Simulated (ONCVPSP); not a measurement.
Pseudopotential generation for Tb

System: terbium (Tb, Z = 65), core [Kr] 4d10, reference valence 4f9 5s2 5p6 6s1.5 (an ion of charge +0.5), valence charge 19.
Method: ONCV potential, PBE, scalar-relativistic, made with ONCVPSP 4.0.1.

## Input
```
# ATOM AND REFERENCE CONFIGURATION
# atsym  z   nc   nv     iexc    psfile
  Tb 65.00    9    4        4      upf
#
#   n    l    f
    1    0    2.00
    2    0    2.00
    2    1    6.00
    3    0    2.00
    3    1    6.00
    3    2   10.00
    4    0    2.00
    4    1    6.00
    4    2   10.00
    4    3    9.00
    5    0    2.00
    5    1    6.00
    6    0    1.50
#
# PSEUDOPOTENTIAL AND OPTIMIZATION
# lmax
    3
#
#   l,   rc,      ep,       ncon, nbas, qcut
    0    2.05    0.00    5   10    7.50
    1    2.10    0.00    4    7    7.50
    2    1.65    0.06    4    7    4.90
    3    1.35    0.00    4    8   11.00
#
# LOCAL POTENTIAL
# lloc, lpopt,  rc(5),   dvloc0
    4    5    1.10   -1.00
#
# VANDERBILT-KLEINMAN-BYLANDER PROJECTORs
# l, nproj, debl
    0    3    0.70
    1    3    2.40
    2    2    0.80
    3    2    0.30
#
# MODEL CORE CHARGE
# icmod, fcfact, rcfact
    0    0.00    0.00
#
# LOG DERIVATIVE ANALYSIS
# epsh1, epsh2, depsh
   -3.00    5.00    0.02
#
# OUTPUT GRID
# rlmax, drl
    6.00    0.01
#
# TEST CONFIGURATIONS
# ncnf
    4
# nvcnf
#   n    l    f
    4
    4    3    9.00
    5    0    2.00
    5    1    6.00
    6    0    2.00
#
    4
    4    3    9.00
    5    0    2.00
    5    1    6.00
    6    0    1.00
#
    4
    4    3    9.00
    5    0    2.00
    5    1    6.00
    6    0    0.00
#
    4
    4    3    9.00
    5    0    1.00
    5    1    6.00
    6    0    2.00
#
```

Launched with:
```bash
oncvpsp.x < Tb.dat > Tb.out
```

## Log (extracts)
```
ONCVPSP  (Optimized Norm-Conservinng Vanderbilt PSeudopotential)
scalar-relativistic version 4.0.1

#   n    l    f        energy (Ha)
    1    0    2.00    -1.9060146E+03
    2    0    2.00    -3.1604647E+02
    2    1    6.00    -2.8082532E+02
    3    0    2.00    -7.0183077E+01
    3    1    6.00    -5.9323127E+01
    3    2   10.00    -4.5182687E+01
    4    0    2.00    -1.3988555E+01
    4    1    6.00    -1.0414059E+01
    4    2   10.00    -5.5100823E+00
    4    3    9.00    -2.2246918E-01
    5    0    2.00    -1.8572507E+00
    5    1    6.00    -1.0245676E+00
    6    0    1.50    -2.2558979E-01

Reference configufation results
  iterations    38
  all-electron total energy (Ha)   -1.17088510D+04

Begin loop to  construct optimized pseudo wave functions
and semi-local pseudopoentials for all angular momenta

   Wellstate for l =  0  n =  7
     eigenvalue =   0.4744
     asymptotic potential =   0.9744
     half-point radius =  5.4774

Calculating optimized projector #   1

 for l=   0

    Fraction of norm inside rc  0.934495
    Optimizing pswf for qcut=   7.49 a_B^-1,  ecut=  28.08 Ha
    Residual kinetic energy error=  1.64D-07 Ha
 ERROR pspot:  first pseudo wave function has node,          program will stop
 ERROR pspot: try changing psp parameters for this l
```

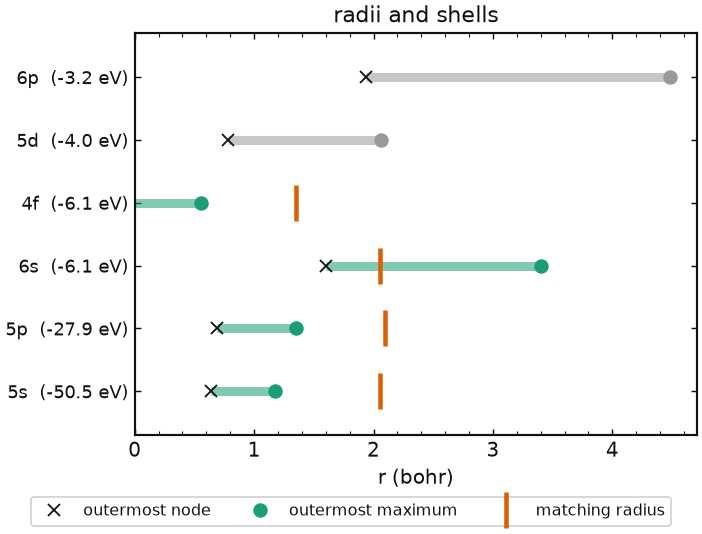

**Figure 1.** Outer shells of the all-electron reference atom: each bar runs from the outermost node (or the nucleus) to the outermost maximum of u(r); the tick is the radius chosen for the pseudo-wave. Shells without a tick have no pseudo-wave of their own. Levels, nodes and maxima are from ld1.x, scalar-relativistic.

- Radii against the shells: 5s: 2.05 bohr, outside the maximum; 5p: 2.10 bohr, outside the maximum; 6s: 2.05 bohr, between node and maximum; 4f: 1.35 bohr, outside the maximum.

## Outcome

| quantity | value |
| --- | --- |
| outcome | ended with an error |
| hardware | 1 CPU thread, shared host |

## What went wrong

The generator stopped with the message “ERROR pspot: first pseudo wave function has node, program will stop”. In words: the optimised pseudo-wave of the first projector has a node, so the radial equation cannot be inverted for a potential. It was at work on the s channel when it stopped.

Time and hardware: the ONCVPSP run behind this lasted 0.27 s of wall time on one thread (processor not recorded).
